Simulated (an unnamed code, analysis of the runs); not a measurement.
# Transmission past a defect: (2,2) C nanotube, N in place of one C, part 5 of 5

Wanted: the relaxed defect and the transmission past it, beside the channels of the perfect wire.

unnamed code; DFT PBE, plane waves, PAW; relaxation of a wire's period (the session's first sound run).

So far. Step 3 (Bands of the perfect wire): At the computed energy nearest the Fermi level there are 2 channels a spin. Step 4 (Relaxing the junction): The largest force component on a free atom ends at 0.033 eV/Å, under the limit of 0.07. N ends nearest to C at 1.47 Å, C at 1.50 Å and C at 1.50 Å.

**5. Transmission between the leads (continued)**

Level of this step: DFT PBE, plane waves, PAW; transmission of a junction in a wire (unnamed code).

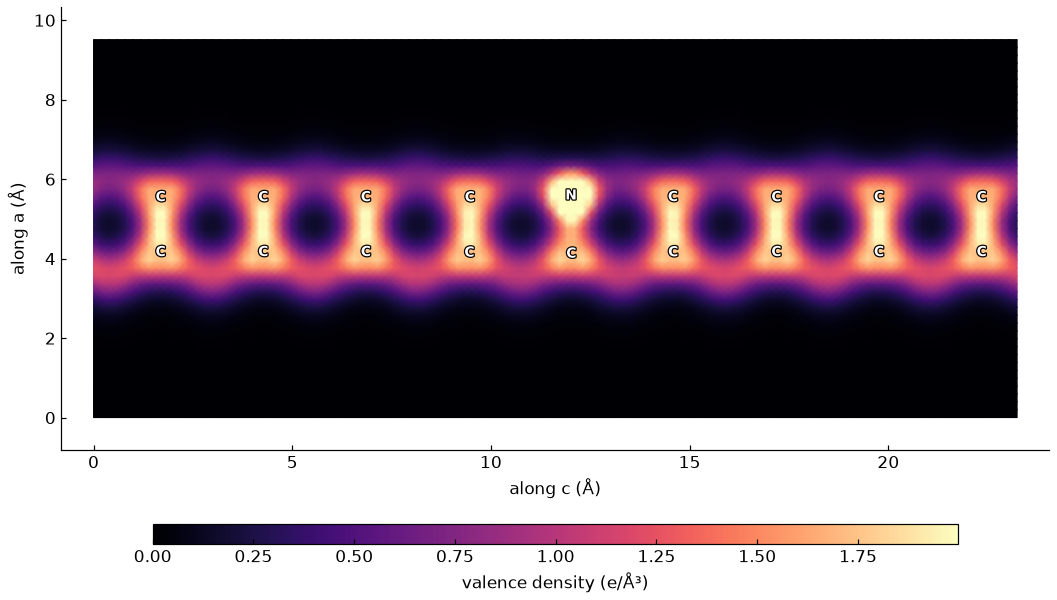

Valence density in the ca plane at fractional y = 0.362, with atoms of C and N within 0.2 Å of it. It is the smooth field of the valence electrons, not physical close to the nuclei.

The transmission at the computed energy nearest the Fermi level is 1.13, with 2 channels a spin open in the lead. The lead's Hamiltonian steps by 17.3 meV, which the program lets pass, though it counts in the error estimate.

**6. Landauer integrals**

This step: Landauer integrals over the computed T(E), interpolated linearly between its energies (analysis of the runs above).

Conductance and thermopower are moments of T(E) over the thermal window; sliding the window along E stands for a gate that leaves T(E) rigid.

Numbers from this step:

| Property | Result |
| --- | --- |
| conductance at 300 K, interpolated from T(E) | 1.361 G₀ |
| thermopower at 300 K | 13.09 μV/K |
| Lorenz number over L0 | 1.046 |

T(E) held rigid; rough near sharp steps of T(E). Conductance at 300 K against shift of the leads' level:

| shift of the leads' level (eV) | conductance at 300 K (G₀) |
| --- | --- |
| -1.150 | 0.955 |
| -1.000 | 0.908 |
| -0.900 | 0.838 |
| -0.750 | 0.567 |
| -0.600 | 0.106 |
| -0.450 | 0.454 |
| -0.350 | 0.801 |
| -0.200 | 1.16 |
| -0.050 | 1.52 |
| 0.050 | 1.30 |
| 0.200 | 1.37 |
| 0.350 | 1.31 |
| 0.450 | 1.19 |
| 0.600 | 1.80 |
| 0.750 | 1.76 |
| 0.900 | 1.87 |
| 1.000 | 1.97 |
| 1.150 | 2.06 |

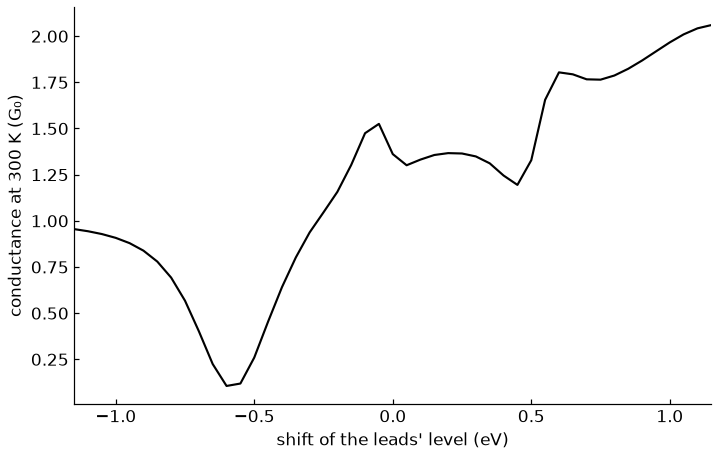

Conductance at 300 K against shift of the leads' level.

T(E) held rigid; rough near sharp steps of T(E). Thermopower at 300 K against shift of the leads' level:

| shift of the leads' level (eV) | thermopower at 300 K (μV/K) |
| --- | --- |
| -1.00 | 3.98 |
| -0.75 | 37.3 |
| -0.50 | -95.6 |
| -0.25 | -15.2 |
| 0.00 | 13.1 |
| 0.25 | 0.962 |
| 0.50 | -26.6 |
| 0.75 | -0.912 |
| 1.00 | -3.44 |

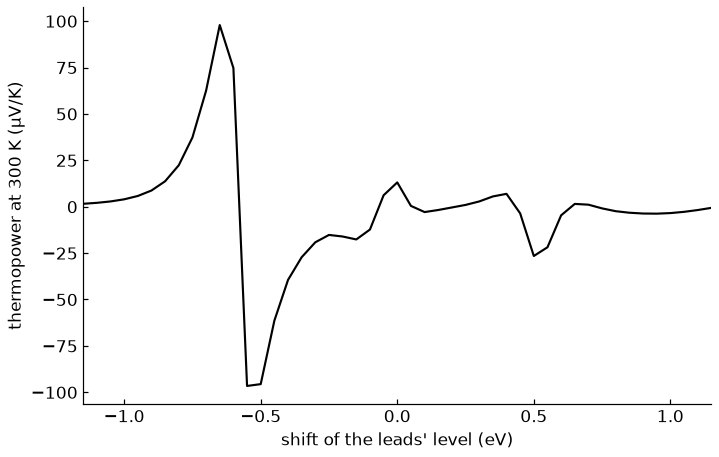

Thermopower at 300 K against shift of the leads' level.

The two levels move by half the bias each and T(E) is held rigid. Current from the zero-bias T(E) against bias:

| bias (V) | current from the zero-bias T(E) (μA) |
| --- | --- |
| 0.000 | 0 |
| 0.100 | 10.7 |
| 0.200 | 21.7 |
| 0.300 | 32.3 |
| 0.400 | 42.3 |
| 0.500 | 51.9 |
| 0.600 | 61.0 |
| 0.700 | 69.5 |
| 0.800 | 77.3 |
| 0.900 | 84.1 |
| 1.000 | 90.3 |
| 1.100 | 96.8 |
| 1.200 | 104 |
| 1.300 | 112 |
| 1.400 | 120 |
| 1.500 | 128 |
| 1.600 | 138 |
| 1.700 | 148 |
| 1.800 | 158 |
| 1.900 | 168 |
| 2.000 | 179 |

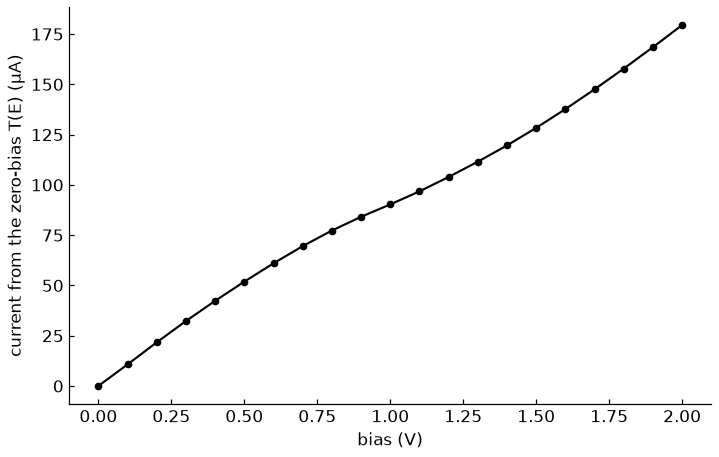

Current from the zero-bias T(E) against bias.

By hand, Mott's formula: S = −(π²k²T/3e) d ln T/dE, and π²k²T/3e = 7.33 μV/K × eV at 300 K. The computed T is 1.83 at -0.050 eV and 1.29 at +0.050 eV, so d ln T/dE ≈ -3.46 per eV and S ≈ 25.3 μV/K, against 13.1 from the integrals. The two differ since ln T is not straight over the thermal window.

The thermopower is 13.1 μV/K. The Lorenz ratio is 1.05, where the Wiedemann-Franz law gives 1. Moving the level by up to 0.1 eV either way gives -12 to 13 μV/K.

**7. What came out**

- conductance, N in place of one C: 1.36 G₀
- thermopower, N in place of one C: 13.1 μV/K

**Reading.** Summed over the computed window, 69 % of the lead's open channels pass the defect; the conductance at 300 K is 1.36 G₀. The energy step of 0.05 eV was too wide for the program's own thermal average, so the values at 300 K come from a linear interpolation of T(E) and are rough where T(E) is steep. Transport is coherent and elastic here: the atoms are frozen, so scattering by vibrations plays no part. The free region is short: held atoms still bear up to 0.4 eV/Å after a relaxation. A cutoff under the files' recommended one was taken to save time; its effect on T(E) was not tested here. A cell with an odd number of electrons ran without spin; a level of the scatterer near the Fermi level could split if spin were allowed.

Wall times in the study that this comes from, which may hold more runs than are used here (unnamed code), all on 8 threads of Arm Neoverse V2, shared host:

| run | level | formula | atoms | k-mesh | cutoff | wall time |
| --- | --- | --- | --- | --- | --- | --- |
| cell relaxation | PBE | C | 8 | 1×1×33 | 420 eV | 25 s |
| SCF and transmission | PBE | C | 8 | 1×1×31 | 340 eV | 52 s |
| relaxation of atoms | PBE, spin-polarised | C71N | 72 | 1×1×1 | 340 eV | 97 s |
| SCF, transmission and DOS | PBE | C71N | 72 | 1×1×4 | 340 eV | 3.3 min |

[Hosts, paths, dates, database ids (printed as entryN), source tags and the programs' standing remarks are cut or masked in the printed files.]
